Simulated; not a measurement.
## Electronic structure of Cl2GaH5OSi in real space

```xyz
10

Ga   -0.1946   -0.0011    0.3744
H    -0.5275    0.6823    1.7239
Cl    1.8106    0.1688   -0.4736
Cl   -1.7240   -0.2852   -1.1275
O     0.2039   -1.9681    0.6477
Si   -0.8095   -3.2209    0.0256
H    -0.2210   -4.4908    0.5718
H    -2.1572   -2.9480    0.6078
H    -0.7873   -3.2355   -1.4714
H     1.1373   -1.9239    0.3059
```

Level of theory: RKS LDA/def2-SVP.

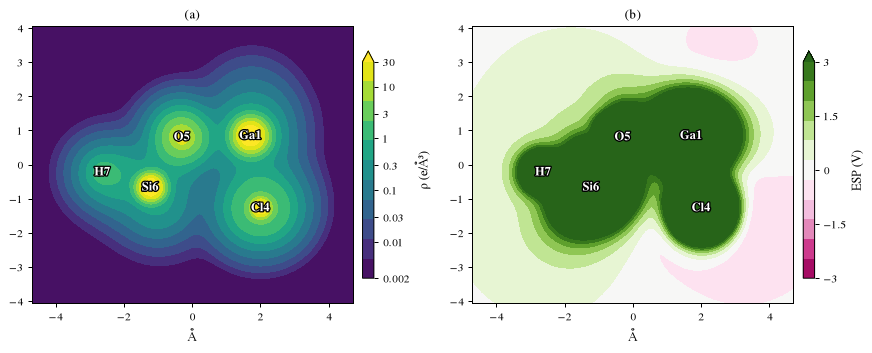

Figure 1. (a) electron density; (b) molecular electrostatic potential on the plane of atoms O5, Si6 and H7.

What does the map show?

- The plane passes through Ga, Cl, O, Si and H nuclei.
- Si–O (1.73 Å): ρ is about 0.93 e/Å³ halfway.
- Ga–O (2.03 Å): the density is about 0.5 e/Å³ at the midpoint.
- Ga–Cl (2.16 Å): ρ at the midpoint is about 0.67 e/Å³.
- Si–H (1.50 Å): ρ at the midpoint is about 0.77 e/Å³.
- In this plane, outside the dense part of the molecule, the potential is most negative (−0.7 V) near Cl4.

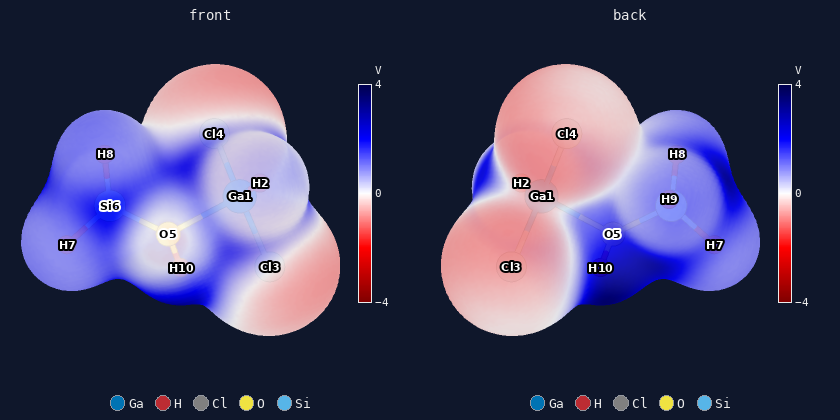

Figure 2. The molecular electrostatic potential painted on the density surface at 0.004 e/bohr³, seen from the front and from behind; the colour scale runs from red (negative) to blue (positive).

Where is the surface potential most negative and most positive?

The most negative region (about −0.9 V, or −21 kcal/mol for a unit charge) lies over Cl3 and Cl4, the most positive (about +3.4 V, or +78 kcal/mol for a unit charge) over H10.

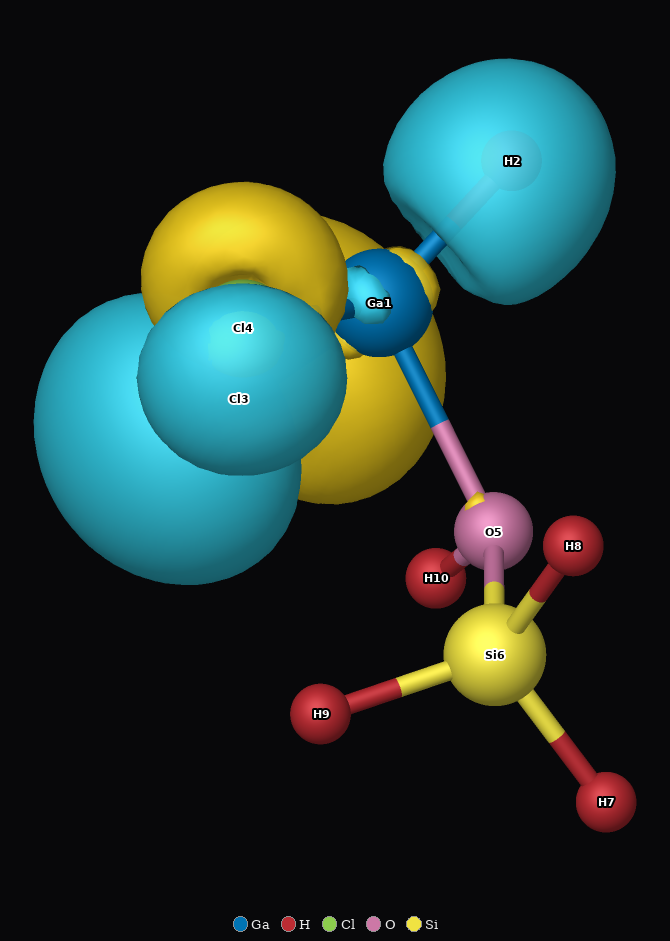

Figure 3. The HOMO−1 at ±0.1 Å⁻³ᐟ² (yellow and cyan are the two phases), seen at an oblique angle.

What is the character of this orbital?

Its weight (Hirshfeld) is mainly on Cl3 (about 70 %), Cl4 (about 15 %), Ga1 (about 10 %) and H2 (about 10 %); largely a lone pair of Cl3. Its energy is −7.21 eV.

Cost: the LDA/def2-SVP relaxation behind this (10 atoms in its input) took 34 s (wall time) on 4 threads of Arm Neoverse V1, with a peak memory of 0.19 GiB. Command: `dft run input.yaml --threads 4 --pin off --max-ram 5120MiB --backend cpu --events-out ev --progress --plain --runs-dir out`. The host was shared with other jobs. The program was a development build.
